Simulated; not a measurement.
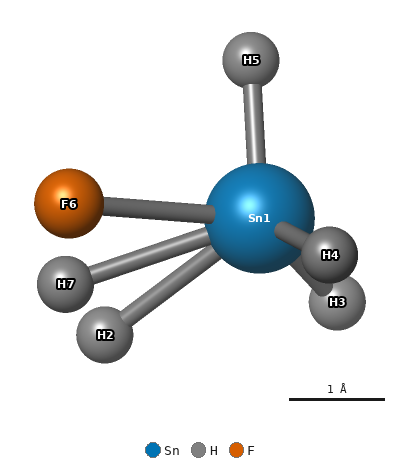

*The input geometry (ball-and-stick view, seen at a tilt; atoms are numbered from 1 in the order of the input). Sticks mark near contacts.*

# Molecular dynamics of SnH₅F (part 1 of 3)

System: SnH₅F.
Method: RKS BLYP-D4/def2-SVP.

It belongs to a series of runs on one base structure; here: dynamics from the highest image of the converged band. Figures and captions count atoms from 1; the log counts them from 0 in places.

## The input
```yaml
crystal:
  periodic: [false, false, false]
  atoms:
    - { symbol: Sn, position_ang: [-0.192913, -1.0e-06, -0.162362] }
    - { symbol: H, position_ang: [-0.04016, 4.0e-06, 1.956452] }
    - { symbol: H, position_ang: [1.547572, -1.0e-06, -0.052583] }
    - { symbol: H, position_ang: [-0.701507, 1.478503, -0.891701] }
    - { symbol: H, position_ang: [-0.701509, -1.478502, -0.891703] }
    - { symbol: F, position_ang: [-2.026435, 1.0e-06, 1.138587] }
    - { symbol: H, position_ang: [-1.026347, -3.0e-06, 1.83261] }
basis:
  gaussian: { orbitals: def2-SVP }
hamiltonian:
  xc: blyp
  dispersion: d4
md:
  timestep: 0.5
  n_steps: 200
  ensemble: nve
  temperature: 300.0
  initial_velocities: maxwell_boltzmann
  seed: 9552
```

Hardware: 1 thread of Arm Neoverse V1, 24 GiB of memory available, shared host.

Run as:
```bash
dft run input.yaml --threads 1 --pin off --max-ram 2048MiB --backend cpu --events-out ev --progress --plain --runs-dir out
```

## Log
```
Engine: dft, aarch64-unknown-linux-gnu
Functional definition: BLYP
  parameter beta = 0.0042
  parameter a = 0.04918
  parameter b = 0.132
  parameter c = 0.2533
  parameter d = 0.349
  exchange = b88_x(beta = beta)
  correlation = lyp_c(a = a, b = b, c = c, d = d)
729 factors; their error is unknown
mean field evaluation 1: about -8620.5698 eV, gradient 3.6e1 eV
mean field evaluation 2: about -8601.3425 eV, gradient 1.1e2 eV
mean field evaluation 4: about -8623.0692 eV, gradient 4.5e0 eV
mean field evaluation 8: about -8623.1151 eV, gradient 4.6e-2 eV
mean field evaluation 16: about -8623.0981 eV, gradient 5.1e-6 eV
mean field -8623.09807783 eV, -316.8930094144 hartree, gradient 5.1e-6 eV, S^2 0.000000; 0 other end points of the search recorded, 0 dependent functions left out
the calculation of the forces begins
reference -8623.09840076 eV, -316.8930212820 hartree; 18, 18 occupied and 47, 47 virtual orbitals, 729 factors
md step     0: t =     0.00 fs  T =   300.0 K  F+E_penalty+E_count = -8623.30248848 eV  E_kin = 0.193890 eV  conserved = -8623.10859849 eV  (24 SCF iters)
these checks for a lower state are left out or cut short: starts, cluster_reference, orbital_swaps, neighbouring_geometries, increment
729 factors; their error is unknown
mean field -8623.09664901 eV, -316.8929569064 hartree, gradient 5.9e-6 eV, S^2 0.000000; 0 other end points of the search recorded, 0 dependent functions left out
the calculation of the forces begins
reference -8623.09697165 eV, -316.8929687629 hartree; 18, 18 occupied and 47, 47 virtual orbitals, 729 factors
md step     1: t =     0.50 fs  T =   297.1 K  F+E_penalty+E_count = -8623.30058162 eV  E_kin = 0.191994 eV  conserved = -8623.10858777 eV  (27 SCF iters, 3 dispersion substeps)
[... from here on the SCF iterations and repeated set-up lines of each step are left out, up to the last step ...]
md step     2: t =     1.00 fs  T =   289.3 K  F+E_penalty+E_count = -8623.29555760 eV  E_kin = 0.186997 eV  conserved = -8623.10856022 eV  (27 SCF iters, 3 dispersion substeps)
md step     3: t =     1.50 fs  T =   277.5 K  F+E_penalty+E_count = -8623.28785814 eV  E_kin = 0.179340 eV  conserved = -8623.10851853 eV  (27 SCF iters, 3 dispersion substeps)
md step     4: t =     2.00 fs  T =   262.5 K  F+E_penalty+E_count = -8623.27814507 eV  E_kin = 0.169678 eV  conserved = -8623.10846734 eV  (27 SCF iters, 3 dispersion substeps)
md step     5: t =     2.50 fs  T =   245.7 K  F+E_penalty+E_count = -8623.26722608 eV  E_kin = 0.158813 eV  conserved = -8623.10841268 eV  (27 SCF iters, 3 dispersion substeps)
md step     6: t =     3.00 fs  T =   228.4 K  F+E_penalty+E_count = -8623.25595952 eV  E_kin = 0.147598 eV  conserved = -8623.10836124 eV  (26 SCF iters, 3 dispersion substeps)
md step     7: t =     3.50 fs  T =   211.7 K  F+E_penalty+E_count = -8623.24515045 eV  E_kin = 0.136831 eV  conserved = -8623.10831935 eV  (26 SCF iters, 3 dispersion substeps)
md step     8: t =     4.00 fs  T =   196.8 K  F+E_penalty+E_count = -8623.23545324 eV  E_kin = 0.127162 eV  conserved = -8623.10829156 eV  (28 SCF iters, 3 dispersion substeps)
md step     9: t =     4.50 fs  T =   184.2 K  F+E_penalty+E_count = -8623.22729765 eV  E_kin = 0.119017 eV  conserved = -8623.10828048 eV  (28 SCF iters, 3 dispersion substeps)
md step    10: t =     5.00 fs  T =   174.2 K  F+E_penalty+E_count = -8623.22084929 eV  E_kin = 0.112563 eV  conserved = -8623.10828595 eV  (29 SCF iters, 3 dispersion substeps)
md step    11: t =     5.50 fs  T =   166.7 K  F+E_penalty+E_count = -8623.21601208 eV  E_kin = 0.107707 eV  conserved = -8623.10830530 eV  (29 SCF iters, 3 dispersion substeps)
md step    12: t =     6.00 fs  T =   161.1 K  F+E_penalty+E_count = -8623.21247013 eV  E_kin = 0.104136 eV  conserved = -8623.10833400 eV  (29 SCF iters, 3 dispersion substeps)
md step    13: t =     6.50 fs  T =   156.9 K  F+E_penalty+E_count = -8623.20975937 eV  E_kin = 0.101393 eV  conserved = -8623.10836660 eV  (29 SCF iters, 3 dispersion substeps)
md step    14: t =     7.00 fs  T =   153.1 K  F+E_penalty+E_count = -8623.20735381 eV  E_kin = 0.098956 eV  conserved = -8623.10839773 eV  (28 SCF iters, 3 dispersion substeps)
md step    15: t =     7.50 fs  T =   149.0 K  F+E_penalty+E_count = -8623.20475059 eV  E_kin = 0.096328 eV  conserved = -8623.10842291 eV  (28 SCF iters, 3 dispersion substeps)
md step    16: t =     8.00 fs  T =   144.1 K  F+E_penalty+E_count = -8623.20154073 eV  E_kin = 0.093102 eV  conserved = -8623.10843916 eV  (29 SCF iters, 3 dispersion substeps)
md step    17: t =     8.50 fs  T =   137.7 K  F+E_penalty+E_count = -8623.19745709 eV  E_kin = 0.089012 eV  conserved = -8623.10844497 eV  (25 SCF iters, 3 dispersion substeps)
md step    18: t =     9.00 fs  T =   129.9 K  F+E_penalty+E_count = -8623.19239758 eV  E_kin = 0.083957 eV  conserved = -8623.10844062 eV  (28 SCF iters, 3 dispersion substeps)
md step    19: t =     9.50 fs  T =   120.7 K  F+E_penalty+E_count = -8623.18642375 eV  E_kin = 0.077997 eV  conserved = -8623.10842692 eV  (29 SCF iters, 3 dispersion substeps)
md step    20: t =    10.00 fs  T =   110.4 K  F+E_penalty+E_count = -8623.17974350 eV  E_kin = 0.071337 eV  conserved = -8623.10840661 eV  (29 SCF iters, 3 dispersion substeps)
md step    21: t =    10.50 fs  T =    99.5 K  F+E_penalty+E_count = -8623.17267704 eV  E_kin = 0.064295 eV  conserved = -8623.10838177 eV  (29 SCF iters, 3 dispersion substeps)
md step    22: t =    11.00 fs  T =    88.6 K  F+E_penalty+E_count = -8623.16561944 eV  E_kin = 0.057264 eV  conserved = -8623.10835496 eV  (29 SCF iters, 3 dispersion substeps)
md step    23: t =    11.50 fs  T =    78.4 K  F+E_penalty+E_count = -8623.15899931 eV  E_kin = 0.050671 eV  conserved = -8623.10832861 eV  (29 SCF iters, 3 dispersion substeps)
md step    24: t =    12.00 fs  T =    69.5 K  F+E_penalty+E_count = -8623.15323906 eV  E_kin = 0.044934 eV  conserved = -8623.10830495 eV  (29 SCF iters, 3 dispersion substeps)
md step    25: t =    12.50 fs  T =    62.6 K  F+E_penalty+E_count = -8623.14871863 eV  E_kin = 0.040433 eV  conserved = -8623.10828587 eV  (29 SCF iters, 3 dispersion substeps)
md step    26: t =    13.00 fs  T =    58.0 K  F+E_penalty+E_count = -8623.14574420 eV  E_kin = 0.037471 eV  conserved = -8623.10827295 eV  (29 SCF iters, 3 dispersion substeps)
md step    27: t =    13.50 fs  T =    56.1 K  F+E_penalty+E_count = -8623.14452277 eV  E_kin = 0.036255 eV  conserved = -8623.10826736 eV  (29 SCF iters, 3 dispersion substeps)
md step    28: t =    14.00 fs  T =    57.1 K  F+E_penalty+E_count = -8623.14514365 eV  E_kin = 0.036874 eV  conserved = -8623.10826982 eV  (29 SCF iters, 3 dispersion substeps)
md step    29: t =    14.50 fs  T =    60.8 K  F+E_penalty+E_count = -8623.14756806 eV  E_kin = 0.039287 eV  conserved = -8623.10828058 eV  (29 SCF iters, 3 dispersion substeps)
md step    30: t =    15.00 fs  T =    67.0 K  F+E_penalty+E_count = -8623.15162774 eV  E_kin = 0.043329 eV  conserved = -8623.10829911 eV  (29 SCF iters, 3 dispersion substeps)
md step    31: t =    15.50 fs  T =    75.4 K  F+E_penalty+E_count = -8623.15703450 eV  E_kin = 0.048710 eV  conserved = -8623.10832433 eV  (29 SCF iters, 3 dispersion substeps)
md step    32: t =    16.00 fs  T =    85.2 K  F+E_penalty+E_count = -8623.16340049 eV  E_kin = 0.055046 eV  conserved = -8623.10835452 eV  (29 SCF iters, 3 dispersion substeps)
md step    33: t =    16.50 fs  T =    95.7 K  F+E_penalty+E_count = -8623.17026866 eV  E_kin = 0.061882 eV  conserved = -8623.10838709 eV  (29 SCF iters, 3 dispersion substeps)
md step    34: t =    17.00 fs  T =   106.3 K  F+E_penalty+E_count = -8623.17715258 eV  E_kin = 0.068734 eV  conserved = -8623.10841906 eV  (27 SCF iters, 3 dispersion substeps)
md step    35: t =    17.50 fs  T =   116.3 K  F+E_penalty+E_count = -8623.18358163 eV  E_kin = 0.075134 eV  conserved = -8623.10844726 eV  (24 SCF iters, 3 dispersion substeps)
md step    36: t =    18.00 fs  T =   124.8 K  F+E_penalty+E_count = -8623.18914815 eV  E_kin = 0.080680 eV  conserved = -8623.10846856 eV  (27 SCF iters, 3 dispersion substeps)
md step    37: t =    18.50 fs  T =   131.6 K  F+E_penalty+E_count = -8623.19355245 eV  E_kin = 0.085072 eV  conserved = -8623.10848034 eV  (27 SCF iters, 3 dispersion substeps)
md step    38: t =    19.00 fs  T =   136.4 K  F+E_penalty+E_count = -8623.19664050 eV  E_kin = 0.088160 eV  conserved = -8623.10848075 eV  (27 SCF iters, 3 dispersion substeps)
md step    39: t =    19.50 fs  T =   139.2 K  F+E_penalty+E_count = -8623.19842924 eV  E_kin = 0.089960 eV  conserved = -8623.10846928 eV  (28 SCF iters, 3 dispersion substeps)
md step    40: t =    20.00 fs  T =   140.3 K  F+E_penalty+E_count = -8623.19911344 eV  E_kin = 0.090666 eV  conserved = -8623.10844694 eV  (27 SCF iters, 3 dispersion substeps)
md step    41: t =    20.50 fs  T =   140.2 K  F+E_penalty+E_count = -8623.19905014 eV  E_kin = 0.090634 eV  conserved = -8623.10841653 eV  (27 SCF iters, 3 dispersion substeps)
md step    42: t =    21.00 fs  T =   139.8 K  F+E_penalty+E_count = -8623.19871883 eV  E_kin = 0.090337 eV  conserved = -8623.10838190 eV  (28 SCF iters, 3 dispersion substeps)
md step    43: t =    21.50 fs  T =   139.7 K  F+E_penalty+E_count = -8623.19866253 eV  E_kin = 0.090315 eV  conserved = -8623.10834768 eV  (27 SCF iters, 3 dispersion substeps)
md step    44: t =    22.00 fs  T =   141.0 K  F+E_penalty+E_count = -8623.19941781 eV  E_kin = 0.091100 eV  conserved = -8623.10831824 eV  (28 SCF iters, 3 dispersion substeps)
md step    45: t =    22.50 fs  T =   144.1 K  F+E_penalty+E_count = -8623.20144713 eV  E_kin = 0.093150 eV  conserved = -8623.10829699 eV  (27 SCF iters, 3 dispersion substeps)
md step    46: t =    23.00 fs  T =   149.8 K  F+E_penalty+E_count = -8623.20508607 eV  E_kin = 0.096800 eV  conserved = -8623.10828569 eV  (27 SCF iters, 3 dispersion substeps)
md step    47: t =    23.50 fs  T =   158.2 K  F+E_penalty+E_count = -8623.21051567 eV  E_kin = 0.102231 eV  conserved = -8623.10828431 eV  (27 SCF iters, 3 dispersion substeps)
md step    48: t =    24.00 fs  T =   169.4 K  F+E_penalty+E_count = -8623.21776334 eV  E_kin = 0.109472 eV  conserved = -8623.10829095 eV  (27 SCF iters, 3 dispersion substeps)
md step    49: t =    24.50 fs  T =   183.2 K  F+E_penalty+E_count = -8623.22672983 eV  E_kin = 0.118427 eV  conserved = -8623.10830287 eV  (27 SCF iters, 3 dispersion substeps)
md step    50: t =    25.00 fs  T =   199.5 K  F+E_penalty+E_count = -8623.23723163 eV  E_kin = 0.128914 eV  conserved = -8623.10831724 eV  (27 SCF iters, 3 dispersion substeps)
md step    51: t =    25.50 fs  T =   217.7 K  F+E_penalty+E_count = -8623.24904615 eV  E_kin = 0.140714 eV  conserved = -8623.10833200 eV  (27 SCF iters, 3 dispersion substeps)
md step    52: t =    26.00 fs  T =   237.7 K  F+E_penalty+E_count = -8623.26194565 eV  E_kin = 0.153599 eV  conserved = -8623.10834671 eV  (27 SCF iters, 3 dispersion substeps)
md step    53: t =    26.50 fs  T =   258.9 K  F+E_penalty+E_count = -8623.27570854 eV  E_kin = 0.167346 eV  conserved = -8623.10836299 eV  (25 SCF iters, 3 dispersion substeps)
md step    54: t =    27.00 fs  T =   281.2 K  F+E_penalty+E_count = -8623.29010112 eV  E_kin = 0.181716 eV  conserved = -8623.10838463 eV  (27 SCF iters, 3 dispersion substeps)
md step    55: t =    27.50 fs  T =   303.9 K  F+E_penalty+E_count = -8623.30482910 eV  E_kin = 0.196412 eV  conserved = -8623.10841696 eV  (27 SCF iters, 3 dispersion substeps)
md step    56: t =    28.00 fs  T =   326.5 K  F+E_penalty+E_count = -8623.31946850 eV  E_kin = 0.211003 eV  conserved = -8623.10846555 eV  (27 SCF iters, 3 dispersion substeps)
md step    57: t =    28.50 fs  T =   347.9 K  F+E_penalty+E_count = -8623.33339931 eV  E_kin = 0.224866 eV  conserved = -8623.10853295 eV  (27 SCF iters, 3 dispersion substeps)
md step    58: t =    29.00 fs  T =   367.0 K  F+E_penalty+E_count = -8623.34578989 eV  E_kin = 0.237176 eV  conserved = -8623.10861354 eV  (27 SCF iters, 3 dispersion substeps)
md step    59: t =    29.50 fs  T =   382.2 K  F+E_penalty+E_count = -8623.35570628 eV  E_kin = 0.247019 eV  conserved = -8623.10868756 eV  (27 SCF iters, 3 dispersion substeps)
md step    60: t =    30.00 fs  T =   392.6 K  F+E_penalty+E_count = -8623.36242850 eV  E_kin = 0.253711 eV  conserved = -8623.10871791 eV  (27 SCF iters, 3 dispersion substeps)
md step    61: t =    30.50 fs  T =   398.2 K  F+E_penalty+E_count = -8623.36599959 eV  E_kin = 0.257340 eV  conserved = -8623.10865913 eV  (27 SCF iters, 3 dispersion substeps)
md step    62: t =    31.00 fs  T =   401.3 K  F+E_penalty+E_count = -8623.36785283 eV  E_kin = 0.259367 eV  conserved = -8623.10848540 eV  (27 SCF iters, 3 dispersion substeps)
md step    63: t =    31.50 fs  T =   406.7 K  F+E_penalty+E_count = -8623.37109267 eV  E_kin = 0.262862 eV  conserved = -8623.10823088 eV  (26 SCF iters, 3 dispersion substeps)
md step    64: t =    32.00 fs  T =   420.6 K  F+E_penalty+E_count = -8623.37987104 eV  E_kin = 0.271865 eV  conserved = -8623.10800600 eV  (26 SCF iters, 3 dispersion substeps)
md step    65: t =    32.50 fs  T =   448.3 K  F+E_penalty+E_count = -8623.39768890 eV  E_kin = 0.289741 eV  conserved = -8623.10794832 eV  (26 SCF iters, 3 dispersion substeps)
md step    66: t =    33.00 fs  T =   490.9 K  F+E_penalty+E_count = -8623.42538248 eV  E_kin = 0.317259 eV  conserved = -8623.10812325 eV  (26 SCF iters, 3 dispersion substeps)
md step    67: t =    33.50 fs  T =   544.2 K  F+E_penalty+E_count = -8623.46021096 eV  E_kin = 0.351747 eV  conserved = -8623.10846382 eV  (26 SCF iters, 3 dispersion substeps)
md step    68: t =    34.00 fs  T =   600.4 K  F+E_penalty+E_count = -8623.49687633 eV  E_kin = 0.388061 eV  conserved = -8623.10881563 eV  (26 SCF iters, 3 dispersion substeps)
md step    69: t =    34.50 fs  T =   651.1 K  F+E_penalty+E_count = -8623.52983564 eV  E_kin = 0.420795 eV  conserved = -8623.10904081 eV  (26 SCF iters, 3 dispersion substeps)
md step    70: t =    35.00 fs  T =   690.6 K  F+E_penalty+E_count = -8623.55541723 eV  E_kin = 0.446333 eV  conserved = -8623.10908440 eV  (27 SCF iters, 3 dispersion substeps)
md step    71: t =    35.50 fs  T =   717.6 K  F+E_penalty+E_count = -8623.57273505 eV  E_kin = 0.463765 eV  conserved = -8623.10897035 eV  (27 SCF iters, 3 dispersion substeps)
md step    72: t =    36.00 fs  T =   734.4 K  F+E_penalty+E_count = -8623.58340266 eV  E_kin = 0.474643 eV  conserved = -8623.10876011 eV  (23 SCF iters, 3 dispersion substeps)
md step    73: t =    36.50 fs  T =   745.9 K  F+E_penalty+E_count = -8623.59061842 eV  E_kin = 0.482100 eV  conserved = -8623.10851803 eV  (28 SCF iters, 3 dispersion substeps)
md step    74: t =    37.00 fs  T =   757.9 K  F+E_penalty+E_count = -8623.59815290 eV  E_kin = 0.489856 eV  conserved = -8623.10829655 eV  (27 SCF iters, 3 dispersion substeps)
md step    75: t =    37.50 fs  T =   775.7 K  F+E_penalty+E_count = -8623.60949020 eV  E_kin = 0.501354 eV  conserved = -8623.10813646 eV  (27 SCF iters, 3 dispersion substeps)
md step    76: t =    38.00 fs  T =   803.1 K  F+E_penalty+E_count = -8623.62714772 eV  E_kin = 0.519075 eV  conserved = -8623.10807253 eV  (28 SCF iters, 3 dispersion substeps)
md step    77: t =    38.50 fs  T =   841.7 K  F+E_penalty+E_count = -8623.65211566 eV  E_kin = 0.543980 eV  conserved = -8623.10813563 eV  (28 SCF iters, 3 dispersion substeps)
md step    78: t =    39.00 fs  T =   889.8 K  F+E_penalty+E_count = -8623.68340045 eV  E_kin = 0.575055 eV  conserved = -8623.10834523 eV  (27 SCF iters, 3 dispersion substeps)
md step    79: t =    39.50 fs  T =   942.5 K  F+E_penalty+E_count = -8623.71779644 eV  E_kin = 0.609108 eV  conserved = -8623.10868797 eV  (27 SCF iters, 3 dispersion substeps)
md step    80: t =    40.00 fs  T =   992.0 K  F+E_penalty+E_count = -8623.75021338 eV  E_kin = 0.641128 eV  conserved = -8623.10908515 eV  (26 SCF iters, 3 dispersion substeps)
md step    81: t =    40.50 fs  T =  1030.0 K  F+E_penalty+E_count = -8623.77503309 eV  E_kin = 0.665667 eV  conserved = -8623.10936648 eV  (27 SCF iters, 3 dispersion substeps)
md step    82: t =    41.00 fs  T =  1051.3 K  F+E_penalty+E_count = -8623.78876326 eV  E_kin = 0.679451 eV  conserved = -8623.10931195 eV  (27 SCF iters, 3 dispersion substeps)
md step    83: t =    41.50 fs  T =  1058.9 K  F+E_penalty+E_count = -8623.79321069 eV  E_kin = 0.684396 eV  conserved = -8623.10881448 eV  (26 SCF iters, 3 dispersion substeps)
md step    84: t =    42.00 fs  T =  1065.4 K  F+E_penalty+E_count = -8623.79668957 eV  E_kin = 0.688594 eV  conserved = -8623.10809513 eV  (26 SCF iters, 3 dispersion substeps)
md step    85: t =    42.50 fs  T =  1087.3 K  F+E_penalty+E_count = -8623.81036922 eV  E_kin = 0.702693 eV  conserved = -8623.10767666 eV  (25 SCF iters, 3 dispersion substeps)
md step    86: t =    43.00 fs  T =  1133.5 K  F+E_penalty+E_count = -8623.84053489 eV  E_kin = 0.732591 eV  conserved = -8623.10794429 eV  (26 SCF iters, 3 dispersion substeps)
md step    87: t =    43.50 fs  T =  1198.2 K  F+E_penalty+E_count = -8623.88309776 eV  E_kin = 0.774370 eV  conserved = -8623.10872778 eV  (25 SCF iters, 3 dispersion substeps)
```

Timing: the BLYP-D4/def2-SVP dynamics run behind this (7 atoms in its input) took 5.2 min of wall time on one thread of Arm Neoverse V1. The machine was shared, so the time is rough. The program was a development build.
